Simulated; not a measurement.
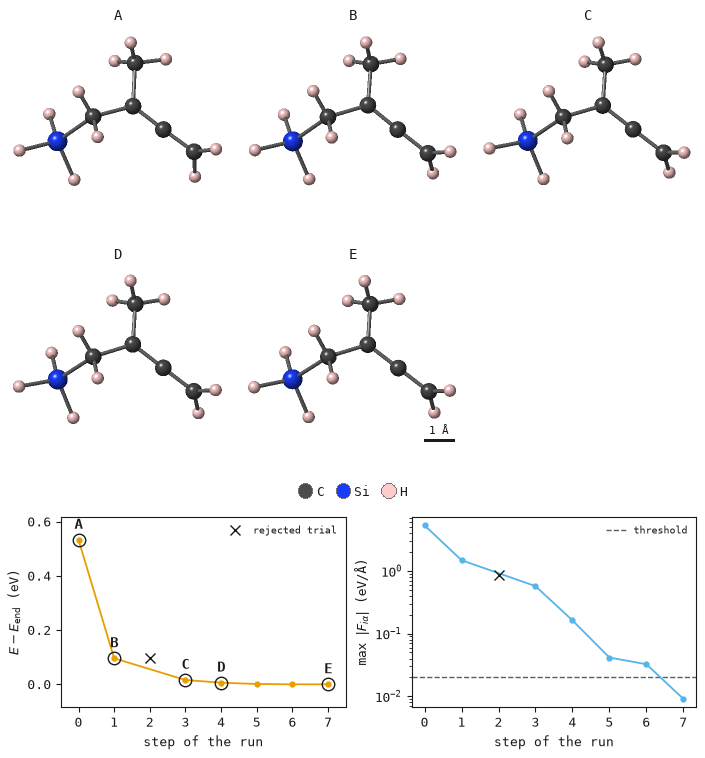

Frames of a relaxation of C5H10Si, marked on the history of the run. Style: ball-and-stick. Shown face on.

The run was meant to prepare an end point of a later path (hydrogen shift) calculation, from a guessed geometry; whether the relaxed structure still is that end point isn't judged here.

Theory: RHF/def2-SVP.

The input:
```yaml
crystal:
  periodic: [false, false, false]
  atoms:
    - { symbol: C, position_ang: [-1.4591, -1.3383, 1.9656] }
    - { symbol: C, position_ang: [-0.6371, -0.9163, 1.0729] }
    - { symbol: C, position_ang: [0.2115, -0.5253, 0.1733] }
    - { symbol: C, position_ang: [0.943, -1.4819, -0.7883] }
    - { symbol: C, position_ang: [0.7362, 0.8989, 0.0976] }
    - { symbol: Si, position_ang: [-0.2252, 2.0505, -1.0305] }
    - { symbol: H, position_ang: [-1.17, -1.8119, 2.8559] }
    - { symbol: H, position_ang: [-2.5245, -1.0806, 1.7977] }
    - { symbol: H, position_ang: [0.7012, -1.1521, -1.7739] }
    - { symbol: H, position_ang: [1.9507, -1.5564, -0.5913] }
    - { symbol: H, position_ang: [0.4413, -2.4994, -0.6564] }
    - { symbol: H, position_ang: [0.7349, 1.3524, 1.1382] }
    - { symbol: H, position_ang: [1.7392, 0.9375, -0.2043] }
    - { symbol: H, position_ang: [-1.6725, 2.1621, -0.5931] }
    - { symbol: H, position_ang: [-0.1741, 1.5093, -2.4212] }
    - { symbol: H, position_ang: [0.3816, 3.4289, -0.9979] }
basis:
  gaussian: { orbitals: def2-SVP }
hamiltonian:
  xc: hf
relax:
  f_tol: 0.02
  max_steps: 50
```

Launched with:
```bash
dft run input.yaml --threads 2 --pin off --max-ram 3072MiB --backend cpu --events-out ev --progress --plain --runs-dir out
```

What happens along the run?

Answer. H8 moves most after the best rigid fit: 0.19 Å. By element the largest moves are H 0.19 Å, C 0.10 Å, Si 0.03 Å. Near-neighbour distances that change, for instance: C4–H10 1.029 → 1.093 Å, C4–H11 1.142 → 1.088 Å, C5–H13 1.048 → 1.094 Å, C1–H7 1.049 → 1.085 Å. Bond angles that change, for instance: H9–C4–H10 114.9° → 107.3°, C2–C1–H8 115.7° → 121.3°, C3–C4–H9 106.1° → 110.9°. Over 6 accepted moves (7 points after the start) the energy falls by 0.533 eV. The largest force component goes from 5.3 to 0.0091 eV/Å. The line search rejected the trial step at point 2 of the run, counted from 0. From step 0 to 1: H8 moves most (0.20 Å), energy −0.437 eV. From step 1 to 3: H10 moves most (0.09 Å), energy −0.080 eV. From step 3 to 4: H9 moves most (0.10 Å), energy −0.010 eV. From step 4 to 7: H15 moves most (0.05 Å), energy −0.006 eV.

Limits of the set-up: Hartree-Fock leaves out electron correlation.

Timing: the run behind this (16 atoms in its input) took 13 s (wall time) on 2 threads of AMD EPYC 9R45 (Zen 5), with a peak memory of 0.38 GiB. The host was shared, and the program was a development build.
